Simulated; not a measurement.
System: Ga₂BiSb₃.

```cif
data_structure
_symmetry_space_group_name_H-M 'P 1'
_symmetry_Int_Tables_number 1
_cell_length_a 6.1482
_cell_length_b 6.1482
_cell_length_c 5.1434
_cell_angle_alpha 90.000
_cell_angle_beta 90.000
_cell_angle_gamma 120.000
_cell_volume 168.38
loop_
_atom_site_label
_atom_site_type_symbol
_atom_site_fract_x
_atom_site_fract_y
_atom_site_fract_z
_atom_site_occupancy
Ga1 Ga 0.33333 0.66667 0.00000 1
Ga2 Ga 0.66667 0.33333 0.00000 1
Sb1 Sb 0.50000 0.00000 0.50000 1
Sb2 Sb 0.50000 0.50000 0.50000 1
Sb3 Sb 0.00000 0.50000 0.50000 1
Bi1 Bi 0.00000 0.00000 0.00000 1
```

Space group P6/mmm; a structure generated by program, which may or may not match a known phase.

Computed with DFT PBE, scalar-relativistic, plane waves, PAW.

Predict the valence pseudo-density and electron localisation function between the atoms.

Ga–Sb (3.12 Å): ρ is about 0.18 e/Å³ halfway; the ELF is about 0.35 at the midpoint; no localised pair shows between them.
Ga–Bi (3.55 Å): the density is about 0.1 e/Å³ at the midpoint; the ELF is about 0.25 at the midpoint (no localised pair shows between them).

Does the calculation make it a metal, or give it a gap?

It is gapless in this calculation (a metal or semimetal).

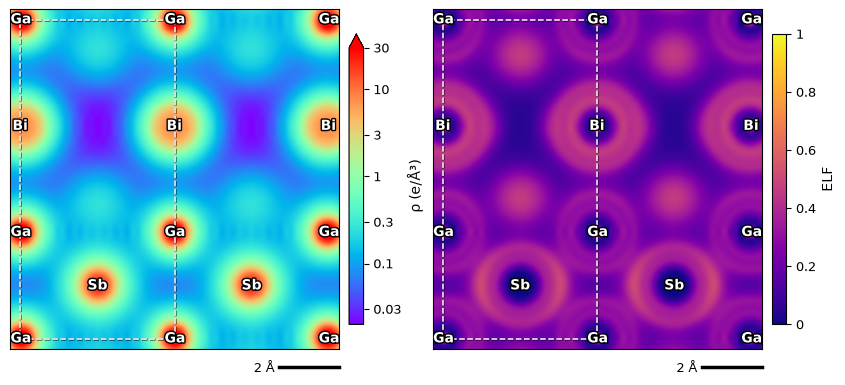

Computed valence pseudo-density and electron localisation function on the (110) plane of the conventional cell, in this order. 

Timing: the PBE cell relaxation behind this (6 atoms in its input) took 5.3 min of wall time on one thread of Intel Xeon at 2.6 GHz (Ice Lake), with a peak memory of 0.69 GiB. Launch command: `dft run input.yaml --threads 1 --pin off --max-ram 2560MiB --backend cpu --events-out ev --progress --plain --runs-dir out`. The host was shared, and the program was a development build.
